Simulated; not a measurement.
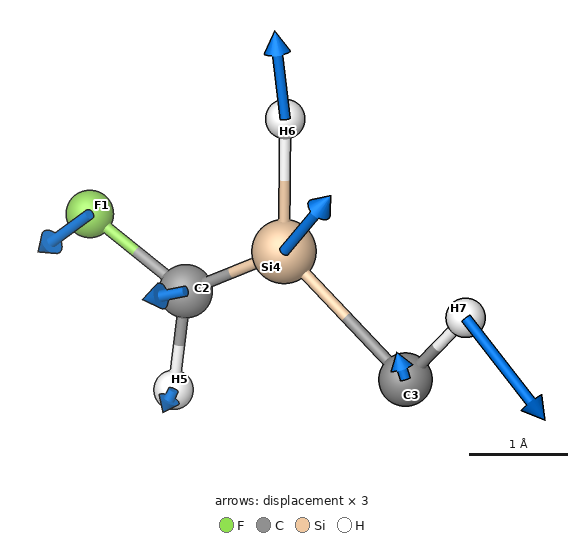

A relaxation of C₂H₃FSi. The starting structure is drawn; blue arrows show the displacements, magnified 3 times. The two geometries are superimposed by the best rigid fit.

A ball-and-stick model, seen at a tilt.



Computed with RKS PBE-D4/def2-SVP. Settings: force threshold 0.03 eV/Å; at most 250 steps.

Q: Describe the change and its energy.

A: H7 moves most after the best rigid fit: 0.45 Å. By element the largest moves are H 0.45 Å, Si 0.31 Å, F 0.29 Å, C 0.18 Å. Among the contacts that change: C2–Si4 1.334 → 1.804 Å, F1–Si4 2.344 → 2.803 Å, Si4–H6 1.420 → 1.515 Å, C3–Si4 1.861 → 1.780 Å. Bond angles that change, for instance: Si4–C3–H7 95.2° → 115.8°, C3–Si4–H6 127.4° → 144.6°, C2–Si4–C3 114.9° → 103.8°. After 7 accepted moves (8 points after the start) the energy has fallen by 142.8 kcal/mol. Largest force component: 32 eV/Å at the start, 0.03 eV/Å at the end. The line search rejected the trial step at point 7 of the run, counted from 0.

A run of the calculation behind this (7 atoms in its input) took 11 s on 2 threads of Arm Neoverse V2. Launch command: `dft run in.yaml --threads 2 --pin off --events-out ev --progress --plain --max-ram 4352MiB`. The host was shared with other jobs. The program was a development build.
